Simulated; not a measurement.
**CH6F2Ge2O (SMILES F[CH](F)[GeH2][O][GeH3]): density, localisation and related maps**

```xyz
12

F    -3.2318    0.4302   -0.0775
C    -2.1828    0.0463    0.7352
F    -2.3774   -1.2555    1.1546
Ge   -0.5166    0.1642   -0.2593
O     0.8392   -0.3300    0.8008
Ge    2.3030   -0.1852   -0.2201
H    -2.1340    0.7163    1.6180
H    -0.5958   -0.7760   -1.4899
H    -0.3127    1.6275   -0.7303
H     3.5463   -0.5931    0.6106
H     2.1878   -1.1260   -1.4475
H     2.4747    1.2812   -0.6947
```

Not at a stationary point (largest force 1.9 eV/Å).

These are results of SCF hf, Gaussian basis, not measurements.

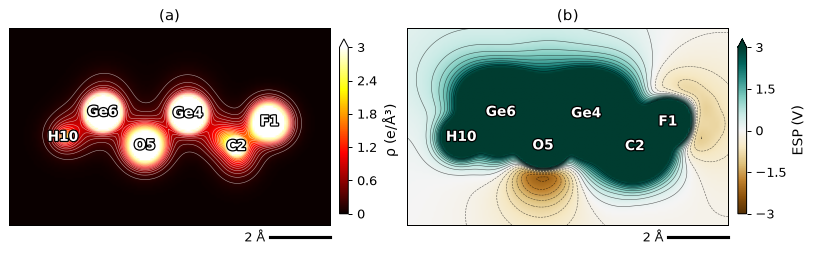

Figure 1. (a) total electron density; (b) molecular electrostatic potential on the plane of atoms F1, C2 and Ge4.

Q: What does the map show?

A: The section cuts through F, C, Ge, O and H sites.
C–F (1.38 Å): ρ at the midpoint is about 2.1 e/Å³, with its minimum of 1.6 e/Å³ about 0.5 Å from C.
Ge–O (1.79 Å): the density is about 0.92 e/Å³ at the midpoint.
C–Ge (1.94 Å): ρ at the midpoint is about 1 e/Å³.
Ge–H (1.55 Å): the density is about 1 e/Å³ at the midpoint.
In this plane, outside the dense part of the molecule, the potential is most negative (−2.2 V) near O5.

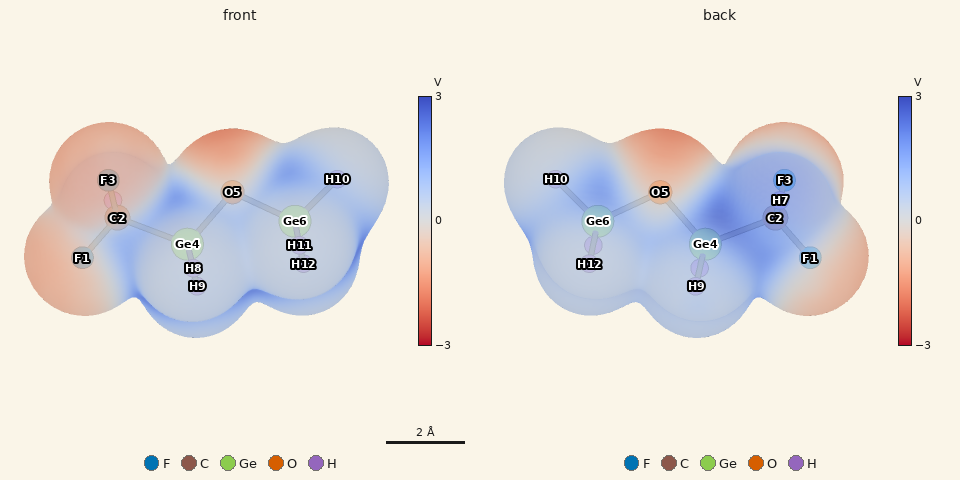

Figure 2. The molecular electrostatic potential painted on the density surface at 0.002 e/bohr³, seen from the front and from behind; red is negative and blue positive.

Q: Describe the electrostatic potential map.

A: The most negative region (about −1.6 V) lies over O5, the most positive (about +2.3 V) over Ge4 and Ge6. O5 is a likely acceptor of a hydrogen bond.

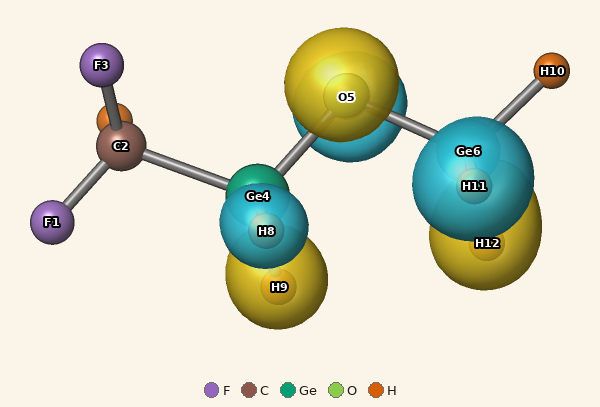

Figure 3. The HOMO−1 at ±0.15 Å⁻³ᐟ² (yellow and cyan are the two phases), seen across its widest extent.

Q: What is the character of this orbital?

A: By Hirshfeld shares it lies mainly on O5 (about 35 %), Ge6 (about 15 %), H11 (about 15 %), Ge4 (about 10 %), H12 (about 10 %) and H9 (about 10 %). Its energy is −12.50 eV.

The run behind this (12 atoms in its input) took 6.5 s on one thread of Arm Neoverse V2. The host was shared, so the time is rough. The program was a development build.
